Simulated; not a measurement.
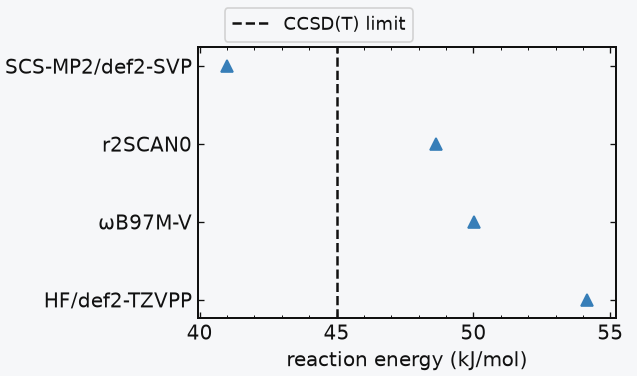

Electronic reaction energy of ZnBH₂Cl (Cl[BH][ZnH]) + C₂H₅F₃Si (CC[Si](F)(F)F) → BSiHClF₃ (F[Si](F)(F)BCl) + C₂H₆Zn (C[CH2][ZnH]) (SMILES in brackets) at several levels (functionals in def2-TZVPP unless a basis is named), isolated molecules at PBE0-D4 triple-zeta geometries, minima by their frequencies, no zero-point or thermal terms. The line is frozen-core CCSD(T) at the basis limit (MP2 extrapolated from triple and quadruple zeta, plus CCSD(T) less MP2 in a smaller set). Choice of cores on heavy atoms: Zn/Cu 3s3p. No dispersion term is added to r2SCAN0. The distance of SCS-MP2/def2-SVP to the limit includes basis error.

**What do zero-point energy and temperature add?**

Zero-point change −1.8 kJ/mol; at 298.15 K and 1 bar the CCSD(T) limit plus thermal terms gives an enthalpy of reaction of 43.7 and a free energy of 40.6 kJ/mol (harmonic PBE0-D4 modes, ideal gas).

**What range do the values span, the line included?**

From 41.0 kJ/mol (SCS-MP2/def2-SVP) to 54.2 kJ/mol (HF/def2-TZVPP).

Note: no scalar relativity up to krypton.
